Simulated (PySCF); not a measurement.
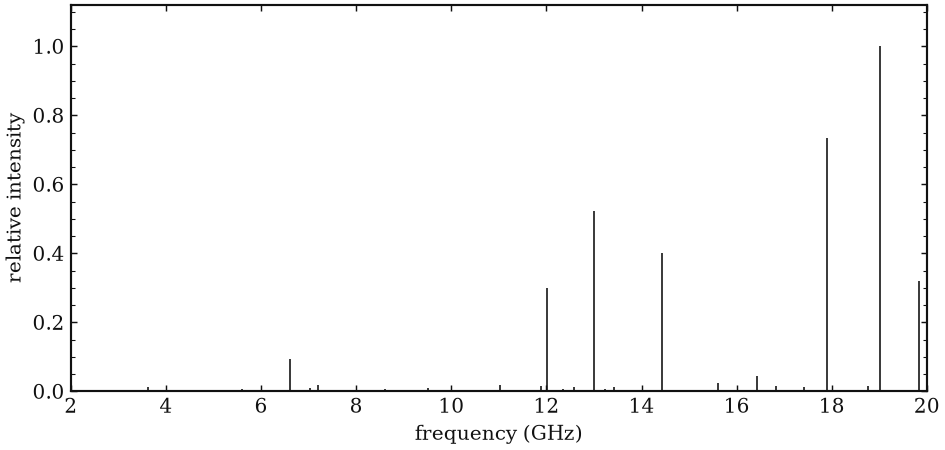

C₄H₄O₂ (2(5H)-furanone), SMILES O=C1C=CCO1. Simulated rotational absorption lines between 2 and 20 GHz at 1.5 K: rigid rotor with the equilibrium constants and dipole of one optimised conformer (PBE0-D3(BJ)/def2-SVP, PySCF 2.14.0), commonest isotopes; no centrifugal distortion, hyperfine structure, internal rotation or nuclear-spin weights; lines within 1 MHz of each other are summed.

> What are the rotational constants, and what kind of rotor is it?

Rotational constants A, B, C = 8.312, 3.908, 2.704 GHz; Ray's κ = −0.57, an asymmetric top on the prolate side.

> Which dipole components drive the lines?

|μa|, |μb|, |μc| = 4.68, 1.27, 0.01 D; a-type lines carry 95 % of the intensity in this range.

Caveats: coarse grid, loose stop and no frequency check, small forces are noise and the end may be a saddle.

The PBE0-D3(BJ)/def2-SVP geometry optimisation behind this (10 atoms in its input) took 73 s on one thread of Intel Xeon at 2.5 GHz, with a peak memory of 0.43 GiB. The host was shared with other jobs, which can slow a run.
